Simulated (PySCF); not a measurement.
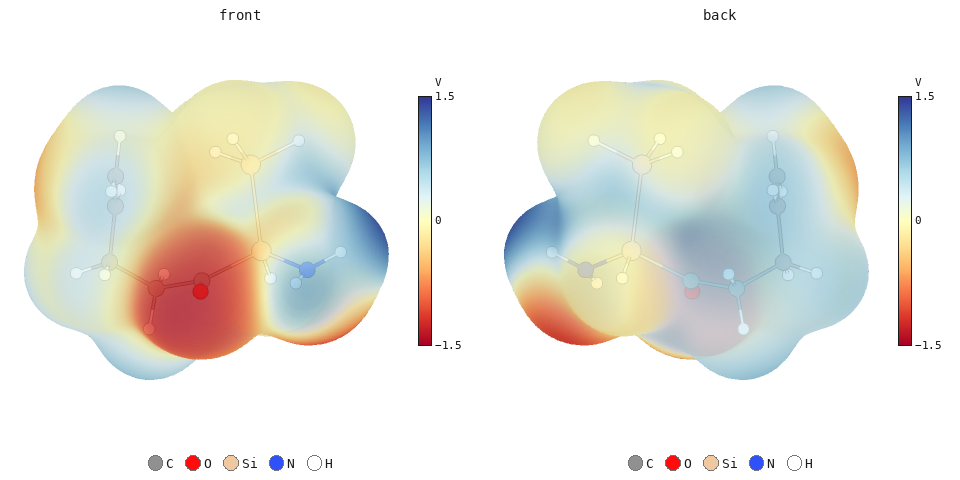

Figure. C5H13NOSi2. The electrostatic potential painted on the density surface at 0.001 e/bohr³, seen from the front and from behind; the colour scale runs from red (negative) to blue (positive).

Geometry: GFN2-xTB.

The calculation used PBE0/pcSseg-1, SCF density, gas phase, non-relativistic in PySCF.

```
atom    x (Å)    y (Å)    z (Å)
   C   2.2691   1.3614  -0.5140
   C   2.0525   0.4343   0.3993
   C   2.0663  -1.0376   0.1358
   C   0.7002  -1.6607   0.4544
   C  -0.3443  -1.1900  -0.5351
   O  -0.1742  -1.3027  -1.7306
  Si  -1.9266  -0.3420   0.1352
   N  -3.0191  -0.5324  -1.1785
  Si  -1.4690   1.8292   0.7912
   H   2.4825   1.1048  -1.5386
   H   2.2448   2.4119  -0.2784
   H   1.8356   0.7176   1.4219
   H   2.8286  -1.5103   0.7620
   H   2.3062  -1.2292  -0.9113
   H   0.3911  -1.4128   1.4712
   H   0.7702  -2.7479   0.3660
   H  -2.4124  -1.2075   1.2280
   H  -2.6312  -0.7809  -2.0753
   H  -3.8344   0.0463  -1.2878
   H  -2.7135   2.5507   1.0872
   H  -0.7676   2.6259  -0.2191
   H  -0.6652   1.8912   2.0156
```

**Which sites attract a positive test charge, and which a negative one?**

A positive charge is drawn to the negative regions and a negative charge to the positive ones. The most negative region (about −1.3 V) lies over O6, the most positive (about +1.3 V) over H19. O6 is a likely acceptor of a hydrogen bond.

**How polar is the molecule by this calculation?**

Its dipole moment is 1.19 D.

Timing: the PBE0/pcSseg-1 NMR shielding run behind this (22 atoms in its input) took 1.8 min of wall time on one thread of Arm Neoverse N1, with a peak memory of 1.1 GiB. The host was shared with other jobs, which can slow a run.
